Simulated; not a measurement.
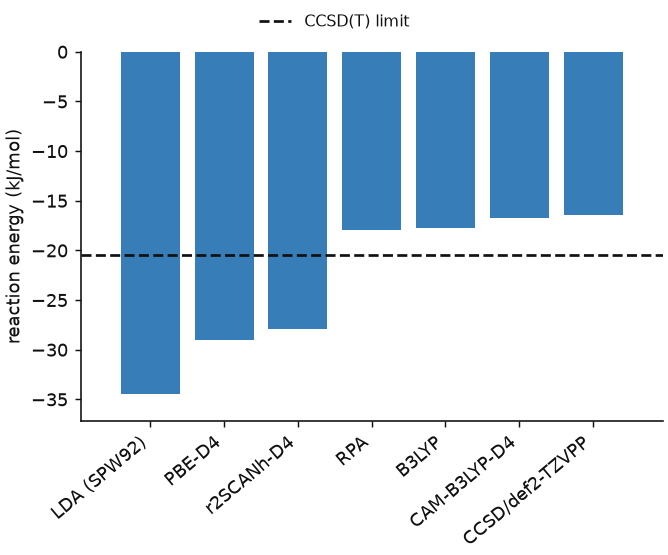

Electronic reaction energy of CH₈BNSi (CBN[SiH3]) + AlSbH₃F ([F][SbH][AlH2]) → SiSbH₄F ([F][SbH][SiH3]) + CH₇AlBN (CB[NH][AlH2]) (SMILES in brackets) at several levels (functionals in def2-TZVPP unless a basis is named), isolated molecules at PBE0-D4 triple-zeta geometries, minima by their frequencies, no zero-point or thermal terms. The line is frozen-core CCSD(T) at the basis limit (MP2 extrapolated from triple and quadruple zeta, plus CCSD(T) less MP2 in a smaller set). RPA holds a correlation term that converges slowly with the basis, so part of the distance to the limit is basis error. No dispersion term is added to B3LYP. The distance of CCSD/def2-TZVPP to the limit includes basis error. Core potentials past Kr.

### What do zero-point energy and temperature add?

Zero-point change −0.8 kJ/mol; at 298.15 K and 1 bar the CCSD(T) limit plus thermal terms gives an enthalpy of reaction of −22.3 and a free energy of −18.8 kJ/mol (harmonic PBE0-D4 modes, ideal gas).

### Give the values.

```csv
level,kJ/mol,less CCSD(T) limit
LDA (SPW92),−34.4,−14.0
PBE-D4,−29.0,−8.5
r2SCANh-D4,−27.9,−7.4
RPA,−17.9,2.5
B3LYP,−17.7,2.8
CAM-B3LYP-D4,−16.7,3.8
CCSD/def2-TZVPP,−16.4,4.1
CCSD(T) limit,−20.5,0.0
```

Known limits of this run: outer-core shells are correlated without core-valence functions, which makes the correlated values less sure; spin-orbit coupling is left out, and with Sb it can shift these values; one conformer of each flexible molecule.
